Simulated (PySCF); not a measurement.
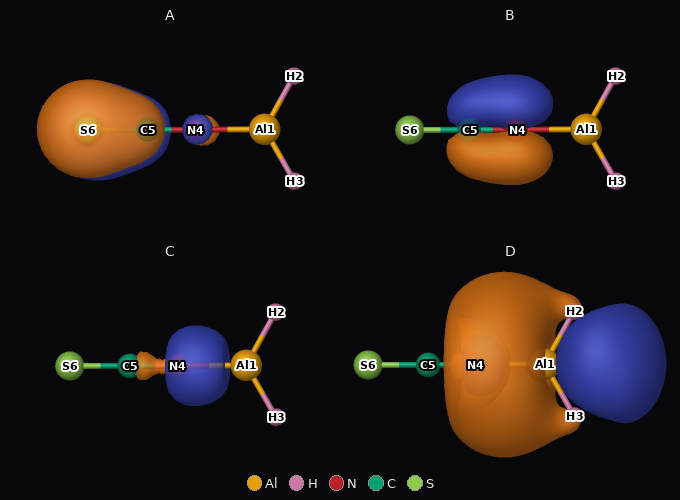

Figure 1: AlH2(NCS) (CH₂AlNS). Intrinsic bond orbitals (IBO), occupied and valence-virtual; each surface holds about 85 % of the orbital's density. Energies are diagonal elements of the Fock matrix.

PySCF calculation, PBE0/aug-cc-pVDZ, gas phase; geometry: GFN2-xTB. No frequency check shows the geometry to be a minimum. GFN2-xTB bond lengths at metals and heavier atoms can be off by up to 0.1 Å and shapes distorted, which carries into these values.

Input script:

```python
import numpy as np
from pyscf import gto, scf, dft, lo
from pyscf.data.elements import chemcore

def solve(mol, dm0=None, hcore=None):
    mf = (dft.UKS if mol.spin else dft.RKS)(mol, xc='pbe0')
    mf.grids.level = 3
    mf = mf.density_fit(auxbasis='def2-universal-jkfit')
    mf.conv_tol, mf.max_cycle = 1e-8, 80
    if hcore is not None:
        mf.get_hcore = lambda *args: hcore
    mf.kernel(dm0)
    if not mf.converged:
        mf = mf.newton().run(mf.mo_coeff, mf.mo_occ, max_cycle=30)
    assert mf.converged, 'SCF not converged'
    return mf

mol = gto.M(atom='''
Al    -2.31055    -0.00041    -0.00427
H     -3.05966    -1.35067    -0.01879
H     -3.07344     1.31974    -0.02029
N     -0.52075     0.00713     0.01971
C      0.68376     0.00350     0.00854
S      2.23206    -0.00216    -0.00591
''', basis='aug-cc-pvdz', charge=0, spin=0, verbose=4)
mf = solve(mol)
occ_all = mf.mo_coeff[:, mf.mo_occ > 0]
occ = occ_all[:, chemcore(mol):]
loc = lo.ibo.ibo(mol, occ, iaos=lo.iao.iao(mol, occ_all))
fock, s = mf.get_fock(), mf.get_ovlp()
ortho = lo.orth_ao(mol, 'meta_lowdin')
ortho = lo.vec_lowdin(lo.iao.iao(mol, occ_all), s)
labels = lo.iao.reference_mol(mol).ao_labels(fmt=None)
vir = lo.vvo.livvo(mol, occ_all, mf.mo_coeff[:, mf.mo_occ == 0])
both = np.hstack([loc, vir])
p = (ortho.T @ s @ both) ** 2
pop = np.array([p[[l[0] == a for l in labels]].sum(0) for a in range(mol.natm)])
spd = np.array([[p[[l[0] == a and l[2][-1] == k for l in labels]].sum(0) for k in 'spd'] for a in range(mol.natm)])
eps = np.einsum('pi,pq,qi->i', both, fock, both)
for i in np.argsort(eps):
    top = np.argsort(-pop[:, i])[:3]
    print('%3d %s %9.4f Eh ' % (i + 1, 'occ' if i < loc.shape[1] else 'vir', eps[i]), '  '.join('%s%d %.3f' % (mol.atom_symbol(a), a + 1, pop[a, i]) for a in top))
np.savez('result.npz', c=both, nocc=loc.shape[1], pop=pop, spd=spd, eps=eps, e=mf.e_tot)
```

Run with:

```sh
OMP_NUM_THREADS=1 python input.py
```

The run took 14 s on 1 thread of Arm Neoverse N1 (shared host), peak memory 0.47 GiB.

Q: Identify each orbital.

A: By panel:
- A: π bond S6–C5 (S6 78 %, C5 18 %; −8.6 eV)
- B: π bond N4–C5 (N4 67 %, C5 30 %; −10.6 eV)
- C: σ bond N4–Al1 (N4 80 %, Al1 19 %; −16.4 eV)
- D: σ* orbital Al1–N4, mostly on Al1 (Al1 81 %, N4 18 %; 3.5 eV)

Q: How do all the valence pairs divide up?

A: 10 pairs: 5 σ bonds, 3 two-centre π bonds, 1 lone pair and 1 strongly polarised pair.
